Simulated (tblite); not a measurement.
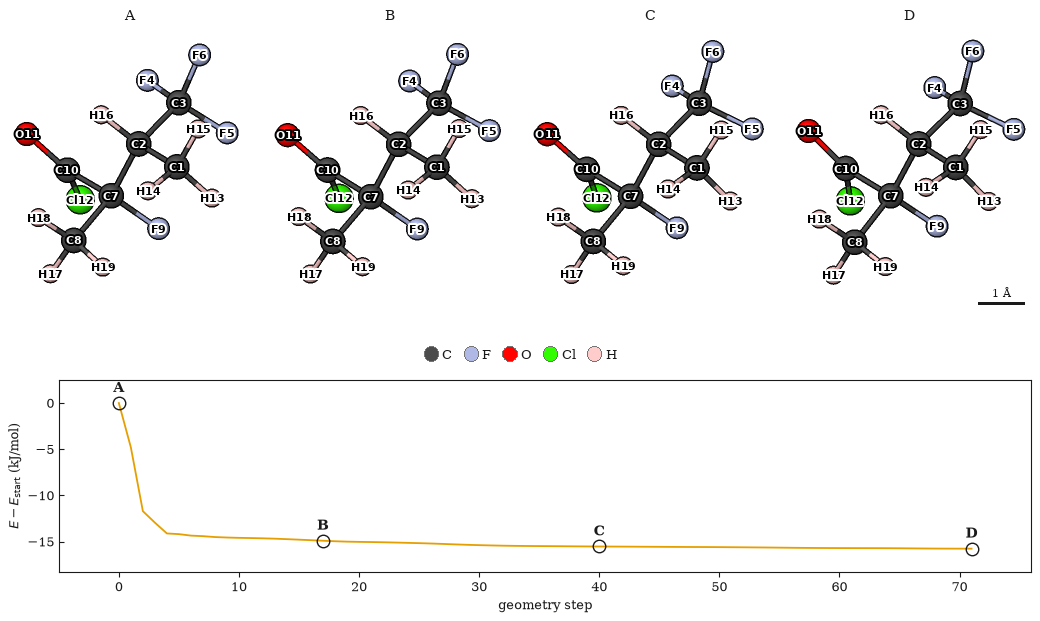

Frames of a relaxation of C₆H₇ClF₄O, marked on the history of the run. Style: ball-and-stick. Shown from a free direction.

Computed with GFN2-xTB geometry optimisation, gas phase in tblite 0.8.0. 

**What happens along the run?**

F5 moves most after the best rigid fit: 0.28 Å. Largest moves by element: F 0.28 Å, Cl 0.23 Å, H 0.10 Å, O 0.09 Å, C 0.08 Å. Among the contacts that change: C10–O11 1.225 → 1.188 Å, C2–H16 1.118 → 1.095 Å, C3–F4 1.358 → 1.341 Å, C1–C2 1.543 → 1.528 Å. Among the angles between lasting bonds that change: C1–C2–H16 107.1° → 110.8°, O11–C10–Cl12 125.4° → 122.3°, F9–C7–C10 113.5° → 110.5°. After 71 geometry steps the energy has fallen by 15.8 kJ/mol. The run took 1.1 s on 1 thread of Intel(R) Xeon(R) Platinum 8259CL CPU @ 2.50GHz (shared host). From step 0 to 17: F5 moves most (0.09 Å), energy −14.9 kJ/mol. From step 17 to 40: F atoms move most (0.14 Å), energy −0.62 kJ/mol. From step 40 to 71: Cl12 moves most (0.16 Å), energy −0.24 kJ/mol.

```json
{"step": "0", "E − E(0), kJ/mol": "0.00"}
{"step": "1", "E − E(0), kJ/mol": "-4.80"}
{"step": "2", "E − E(0), kJ/mol": "-11.70"}
{"step": "3", "E − E(0), kJ/mol": "-12.94"}
{"step": "4", "E − E(0), kJ/mol": "-14.11"}
{"step": "5", "E − E(0), kJ/mol": "-14.19"}
{"step": "6", "E − E(0), kJ/mol": "-14.34"}
{"step": "7", "E − E(0), kJ/mol": "-14.40"}
{"step": "8", "E − E(0), kJ/mol": "-14.50"}
{"step": "9", "E − E(0), kJ/mol": "-14.55"}
{"step": "10", "E − E(0), kJ/mol": "-14.59"}
{"step": "13", "E − E(0), kJ/mol": "-14.68"}
{"step": "16", "E − E(0), kJ/mol": "-14.84"}
{"step": "20", "E − E(0), kJ/mol": "-15.02"}
{"step": "23", "E − E(0), kJ/mol": "-15.10"}
{"step": "26", "E − E(0), kJ/mol": "-15.20"}
{"step": "29", "E − E(0), kJ/mol": "-15.34"}
{"step": "32", "E − E(0), kJ/mol": "-15.44"}
{"step": "36", "E − E(0), kJ/mol": "-15.49"}
{"step": "39", "E − E(0), kJ/mol": "-15.52"}
{"step": "42", "E − E(0), kJ/mol": "-15.54"}
{"step": "45", "E − E(0), kJ/mol": "-15.56"}
{"step": "49", "E − E(0), kJ/mol": "-15.58"}
{"step": "52", "E − E(0), kJ/mol": "-15.61"}
{"step": "55", "E − E(0), kJ/mol": "-15.65"}
{"step": "58", "E − E(0), kJ/mol": "-15.68"}
{"step": "61", "E − E(0), kJ/mol": "-15.70"}
{"step": "65", "E − E(0), kJ/mol": "-15.72"}
{"step": "68", "E − E(0), kJ/mol": "-15.75"}
{"step": "71", "E − E(0), kJ/mol": "-15.76"}
```
